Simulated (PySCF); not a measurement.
# Run report: C4H12F2O3Si2, NMR shielding calculation

C4H12F2O3Si2, SMILES F[C@H](CO[SiH3])OC[C@H](F)O[SiH3], computed with GIAO PBE0/6-31G* NMR shielding, non-relativistic, gas phase (PySCF 2.14.0).

The geometry comes from this level: GFN2-xTB. Figures and captions count atoms from 1; the log counts them from 0 in places.

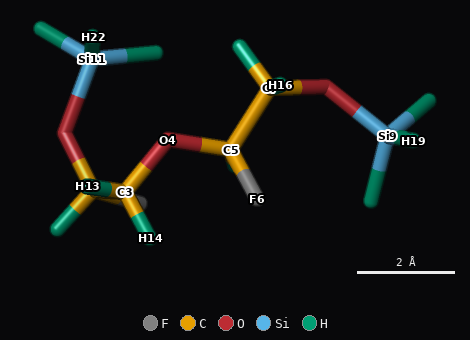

*The structure as given in the input (stick view, seen at a tilt; atoms are numbered from 1 in the order of the input).*

Bond lengths as drawn: C–C 1.53 Å, C–F 1.39 Å, C–H 1.09 to 1.10 Å, C–O 1.34 to 1.42 Å, H–Si 1.45 to 1.46 Å and O–Si 1.63 to 1.64 Å.

## Input
```
{"job": {"xc": "PBE0", "basis": "6-31G*", "kind": "nmr", "pop": false}, "charge": 0, "multiplicity": 1}
F     -1.285142    -0.165829    -2.596064
C     -2.092191    -0.927434    -1.760166
C     -1.182951    -1.729388    -0.819224
O     -0.534650    -0.897800     0.124522
C      0.674937    -0.368991    -0.271890
F      1.570824    -1.408124    -0.474377
C      1.213366     0.532384     0.837887
O      2.178817     1.405785     0.376696
Si     3.629851     1.075818    -0.290286
O     -2.970314    -0.130676    -1.127068
Si    -2.737543     0.955771     0.085106
H     -2.634989    -1.612656    -2.431298
H     -1.811953    -2.407567    -0.239278
H     -0.459734    -2.302843    -1.405956
H      0.635645     0.171210    -1.228324
H      1.610525    -0.110658     1.632433
H      0.376474     1.115133     1.234608
H      4.110416     2.444711    -0.375365
H      4.419769     0.217147     0.594146
H      3.508119     0.423232    -1.593955
H     -1.624610     1.854051    -0.211631
H     -2.561736     0.290849     1.373695
H     -4.037682     1.602861    -0.029081
```

The first line tells a small driver script what to run in PySCF; the rest is the geometry in Å.

Machine: 1 CPU thread, shared host.

Launch command:
```bash
OMP_NUM_THREADS=1 python <driver script> task.json out
```

## What the program printed
```
coarse grid: 20464 points
cycle   1  E = -1162.9414176827  dE =  1.538e+00  |g| = 1.151e+00  |ddm| = 4.321e+00
cycle   2  E = -1162.6552589110  dE =  2.862e-01  |g| = 1.711e+00  |ddm| = 2.113e+00
cycle   3  E = -1163.1762388099  dE = -5.210e-01  |g| = 8.985e-02  |ddm| = 1.369e+00
cycle   4  E = -1163.1771908452  dE = -9.520e-04  |g| = 6.170e-02  |ddm| = 1.183e-01
cycle   5  E = -1163.1778496460  dE = -6.588e-04  |g| = 1.002e-02  |ddm| = 5.158e-02
cycle   6  E = -1163.1778678475  dE = -1.820e-05  |g| = 2.974e-03  |ddm| = 9.891e-03
cycle   7  E = -1163.1778696745  dE = -1.827e-06  |g| = 5.840e-04  |ddm| = 2.531e-03
final grid: 189984 points
cycle   8  E = -1163.0981583155  dE = -3.573e-05  |g| = 1.240e-02  |ddm| = 2.756e-02
cycle   9  E = -1163.0981302893  dE =  2.803e-05  |g| = 1.774e-02  |ddm| = 2.064e-02
cycle  10  E = -1163.0981878525  dE = -5.756e-05  |g| = 9.070e-04  |ddm| = 1.199e-02
cycle  11  E = -1163.0981880365  dE = -1.840e-07  |g| = 2.504e-04  |ddm| = 1.097e-03
cycle  12  E = -1163.0981880478  dE = -1.127e-08  |g| = 1.079e-04  |ddm| = 2.951e-04
cycle  13  E = -1163.0981880496  dE = -1.806e-09  |g| = 2.346e-05  |ddm| = 8.799e-05
cycle  14  E = -1163.0981880497  dE = -9.732e-11  |g| = 3.901e-06  |ddm| = 2.488e-05
```

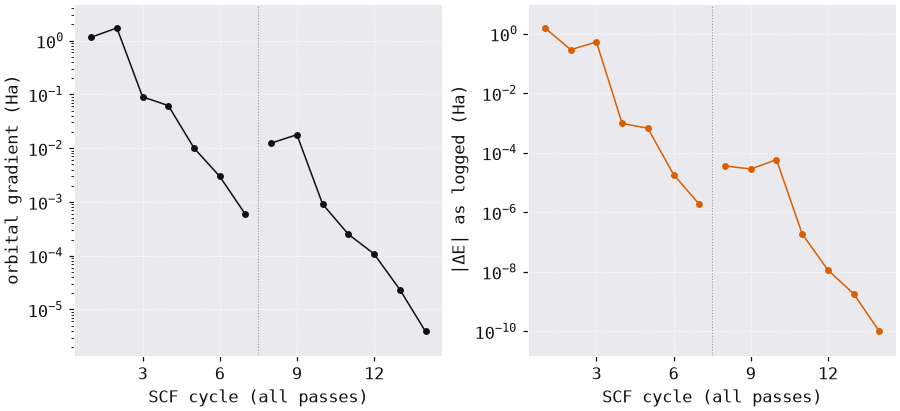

*Convergence of the self-consistent field: orbital gradient and size of the energy change against the SCF cycle. The dotted line marks the change from a coarse to the final integration grid.*

The first 7 cycles use a coarse grid, the final grid takes over at cycle 8, and the field converges after 14 cycles in all.

```
converged SCF energy = -1163.0981880497

GIAO shielding tensors (ppm)
atom      isotropic    diamagn.    paramagn.     s11        s22        s33       span
  0 F      334.039     478.181    -144.142    237.268    362.201    402.649    165.382
  1 C       93.081     234.306    -141.226     69.560     91.492    118.190     48.629
  2 C      129.725     244.957    -115.232    108.735    121.877    158.563     49.828
  3 O      271.860     395.186    -123.326    210.418    292.560    312.603    102.184
  4 C       85.544     246.688    -161.144     68.476     91.451     96.706     28.229
  5 F      349.627     473.116    -123.489    274.763    370.604    403.514    128.751
  6 C      129.419     250.591    -121.172    110.075    119.848    158.333     48.258
  7 O      333.074     388.918     -55.845    273.748    347.453    378.021    104.273
  8 Si     422.705     881.946    -459.242    386.545    390.226    491.343    104.799
  9 O      282.711     386.177    -103.466    200.394    285.717    362.021    161.627
 10 Si     424.603     880.286    -455.683    389.331    411.013    473.464     84.134
 11 H       26.558      25.910       0.648     23.219     25.487     30.968      7.750
 12 H       28.775      30.202      -1.427     24.985     27.546     33.794      8.809
 13 H       27.968      29.960      -1.992     23.384     28.294     32.227      8.843
 14 H       26.175      33.708      -7.534     22.196     26.247     30.081      7.885
 15 H       28.552      32.353      -3.801     24.734     29.214     31.708      6.974
 16 H       28.213      32.917      -4.704     23.658     28.816     32.166      8.508
 17 H       27.297      29.211      -1.914     23.325     25.431     33.134      9.809
 18 H       27.208      29.408      -2.199     24.223     25.050     32.351      8.128
 19 H       27.115      30.442      -3.327     23.337     26.699     31.309      7.972
 20 H       26.977      32.327      -5.350     23.492     26.857     30.581      7.089
 21 H       27.025      31.426      -4.401     23.591     26.343     31.140      7.549
 22 H       27.194      29.041      -1.847     22.965     25.560     33.057     10.092
```

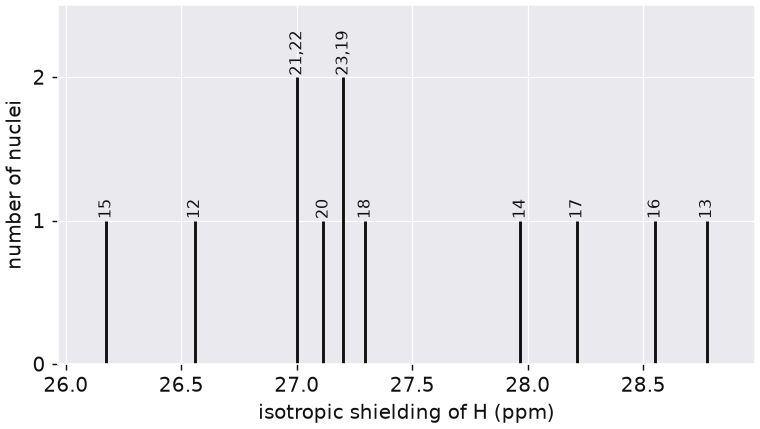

*Isotropic shieldings of the hydrogen nuclei in this fixed geometry, labelled by atom number; shielding grows to the right, so chemical shift grows to the left.*

The least shielded is H15 (26.2 ppm), the most shielded H13 (28.8 ppm).

## Key numbers

- outcome: converged
- total energy: −1163.098188 hartree
- HOMO: −7.98 eV
- LUMO: 0.63 eV
- dipole moment: 1.49 D
- isotropic shielding, F: 334.0 to 349.6 ppm
- isotropic shielding, C: 85.5 to 129.7 ppm
- isotropic shielding, O: 271.9 to 333.1 ppm
- isotropic shielding, Si: 422.7 to 424.6 ppm
- isotropic shielding, H: 26.2 to 28.8 ppm
- wall time: 42 s
- peak memory: 1.1 GiB

Hardware: one thread of Arm Neoverse V1. The machine was shared with other jobs.
